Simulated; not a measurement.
# Amorphous ZrO₂: distribution of bond angles

Amorphous ZrO₂ at 5.20 g/cm³. The cell comes from a melt at 5000 K, run with the pair potential of Pedone and co-workers (2006) and cooled to 300 K at 50 K/ps. After that the atoms were relaxed with PBE in the fixed cell. The density is an input, not a result. At this density PBE finds a pressure of −2.1 GPa: the cell would rather shrink.

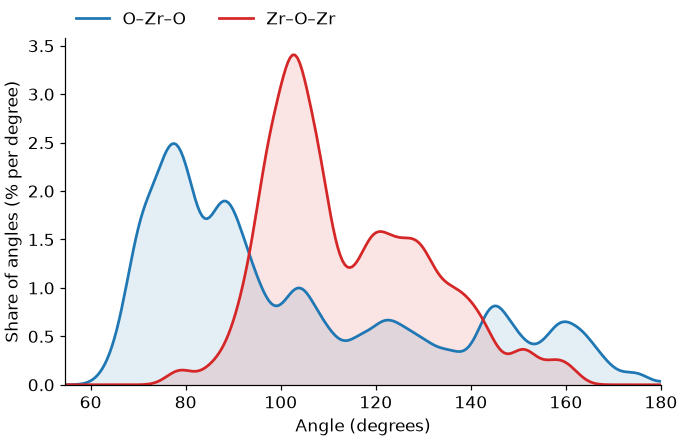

The O–Zr–O angles average 102.6° with a standard deviation of 29.6°; 18 of the 28 Zr atoms have six neighbours, 9 seven and 1 eight, counted to 2.9 Å. The Zr–O–Zr angles average 114.1° with a standard deviation of 17.0°. The curves are smoothed by 2.5°.

Values given without a source come from calculations.

Run time: 57 s on 4 threads of Intel Xeon Platinum 8488C (Sapphire Rapids), shared host (relaxation of atoms, PBE, ZrO2, 84 atoms, k-mesh 1×1×1, cutoff 420 eV).
